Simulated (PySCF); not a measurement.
# C3H5F3O (CF3CH(OH)CH3): what the fields show

```tsv
atom	x (Å)	y (Å)	z (Å)
C	-1.2662	-0.4095	-0.1020
C	-0.0205	0.4154	-0.4183
O	-0.0512	1.6970	0.1367
C	1.2277	-0.3348	0.0790
F	1.3116	-1.5738	-0.4261
F	2.3653	0.2905	-0.2353
F	1.2144	-0.4618	1.4186
H	-1.3400	-0.5846	0.9704
H	-1.2272	-1.3668	-0.6141
H	-2.1462	0.1358	-0.4315
H	0.0950	0.5578	-1.4982
H	-0.1615	1.6343	1.0949
```

Geometry: GFN2-xTB.

All numbers below come from PBE0/pcSseg-1, SCF density, gas phase, non-relativistic in PySCF 2.14.0.

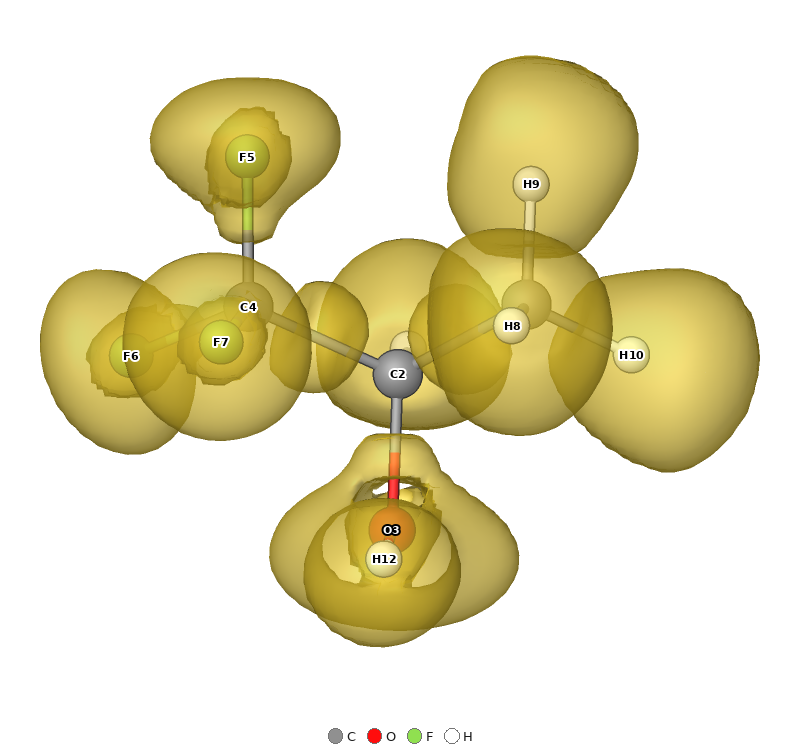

Figure 1. Isosurface of the electron localisation function at 0.75 (yellow), seen at a tilt. Core shells and regions of very low density are left out.

What do the ELF domains correspond to?

Answer. The surface consists of two regions between bonded C–C atoms (shared pairs), four regions around hydrogen nuclei, three regions on F in which the atom's valence shell and bonds are merged and one joined region spread over several atoms (H, O), in which their bonds and any lone pairs are merged.


C–F (1.34 Å): the ELF peaks at about 0.85 between the atoms, as expected for a shared but strongly polarised pair. C–O (1.40 Å): the ELF peaks at about 0.90 between the atoms: a polar covalent bond.

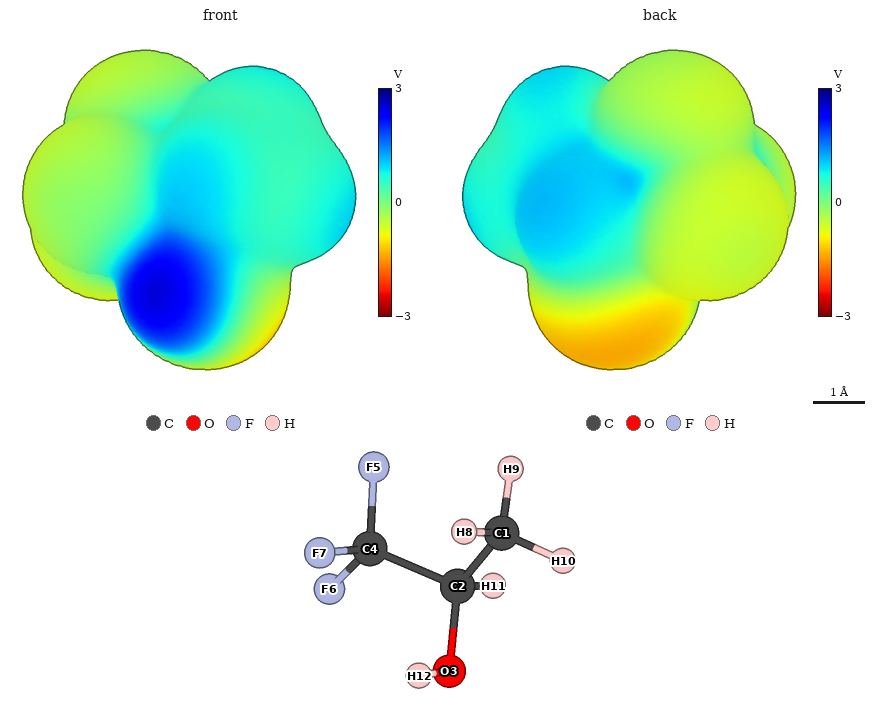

Figure 2. The electrostatic potential painted on the density surface at 0.002 e/bohr³, seen from the front and from behind; the colour scale runs from red (negative) to blue (positive). The bare structure is drawn below in the same view.

Which sites attract a positive test charge, and which a negative one?

Answer. A positive charge is drawn to the negative regions and a negative charge to the positive ones. The most negative region (about −1.4 V) lies over O3, the most positive (about +2.4 V) over H12. O3 is a likely acceptor of a hydrogen bond.

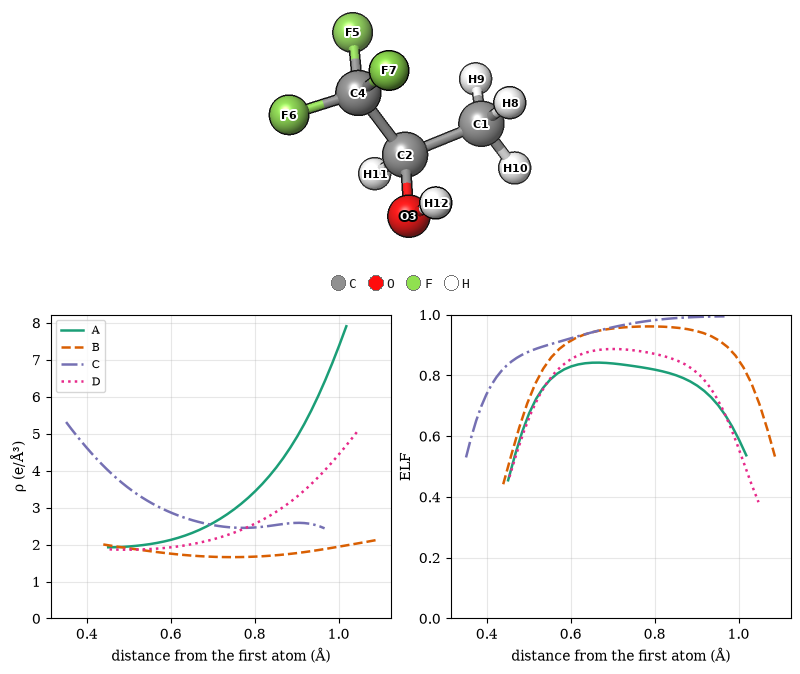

Figure 3. Electron density and ELF along straight lines between neighbouring atoms. The curves leave out the atomic cores. The structure is drawn too.

Which curve belongs to which contact (C–C, C–F, C–O and O–H)? The first atom named is at distance zero.

Answer. Curve A: C–F (1.34 Å): the density is about 2.4 e/Å³ at the midpoint; the ELF peaks at about 0.85 between the atoms, as expected for a polar covalent bond. Curve B: C–C (1.53 Å): ρ is about 1.7 e/Å³ halfway; the ELF peaks at about 0.95 between the atoms, as expected for a shared electron pair. Curve C: O–H (0.97 Å): the density is about 3.7 e/Å³ at the midpoint; the ELF climbs to about 1 towards the hydrogen, as it does in any bond to H: an ordinary covalent bond to hydrogen. Curve D: C–O (1.40 Å): ρ at the midpoint is about 2.1 e/Å³, with its minimum of 1.9 e/Å³ about 0.5 Å from C; the ELF peaks at about 0.90 between the atoms; a polar covalent bond.

Cost: the PBE0/pcSseg-1 NMR shielding run behind this (12 atoms in its input) took 19 s of wall time on one thread of Intel Xeon Platinum 8375C, with a peak memory of 0.77 GiB. The host was shared with other jobs.
